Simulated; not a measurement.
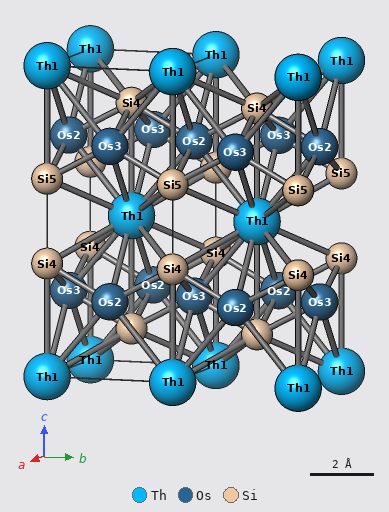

Starting structure of crystalline ThSi$_{2}$Os$_{2}$ (built on the ThCr2Si2 type) (coarse preliminary run). A ball-and-stick model of the conventional cell (2 times the calculation's cell), repeated 1 × 2 × 1 with one cell outlined, seen slightly off an axis. Lengths and directions refer to the drawn axes.

Case: volume 17.875 Å^3/atom.

Computed with an electronic-structure code, DFT PBEsol, scalar-relativistic, plane waves, PAW.

Input
```yaml
crystal:
  lattice:
    - [-2.1147824009, 2.1147824009, 4.9959929737]
    - [2.1147824009, -2.1147824009, 4.9959929737]
    - [2.1147824009, 2.1147824009, -4.9959929737]
  atoms:
    - { symbol: Th, position: [0.0, 0.0, 0.0] }
    - { symbol: Os, position: [0.75, 0.25, 0.5] }
    - { symbol: Os, position: [0.25, 0.75, 0.5] }
    - { symbol: Si, position: [0.3634190254, 0.3634190254, 0.0] }
    - { symbol: Si, position: [0.6365809746, 0.6365809746, 0.0] }
basis:
  ecutwfc: 420
  ecutrho_ratio: 4
kpoints:
  mp_grid: { grid: [6, 6, 6] }
hamiltonian:
  xc: pbesol
scf:
  occupations: { method: gaussian, width: 0.05 }
output:
  forces: true
  stress: true
  eigenvalues: true
relax:
  f_tol: 0.04
  max_steps: 40
  cell: { stress_tol: 0.4, fix: [volume] }
```

Launched with:
```bash
dft run input.yaml --threads 4 --pin off --max-ram 8192MiB --backend cpu --events-out ev --progress --plain --runs-dir out
```

Question: What does the optimiser find from here?

Answer: After 2 accepted moves (3 points after the start) the energy has fallen by 26.2 meV per cell of the calculation. Largest force component: 0.56 eV/Å at the start, 0.01 eV/Å at the end. The pressure goes from −6.22 to −7.97 GPa. The SCF was repeated once at an unchanged geometry on a basis and grid sized afresh for the cell, which shifted the energy by less than 0.05 meV per cell of the calculation at most. The largest moves relative to the cell, 0.043 Å, are those of Si4 and Si5. Si4 goes along +c. Th and Os stay in place. The drawn cell changes at constant volume: a = b 4.230 → 4.238 Å (+0.2 %), c 9.992 → 9.952 Å (−0.4 %). Some distances before and after: Th1–Si4 3.631 → 3.660 Å, Os2–Si4 2.399 → 2.422 Å, Th1–Si4 (another image) 3.287 → 3.273 Å, Th1–Os2 3.273 → 3.268 Å. The space group stays I4/mmm (No. 139). Cost: 7.5 s on 4 threads of Arm Neoverse V1, on a shared host, peak memory 0.49 GiB.

Final geometry:

```
Th Os Si
1.0
    -2.11902    2.11902    4.97604
     2.11902   -2.11902    4.97604
     2.11902    2.11902   -4.97604
Th Os Si
1 2 2
Cartesian
  0.0000 0.0000 9.9521
  0.0000 2.1190 2.4880
  2.1190 0.0000 2.4880
  0.0000 0.0000 3.6600
  0.0000 0.0000 6.2921
```
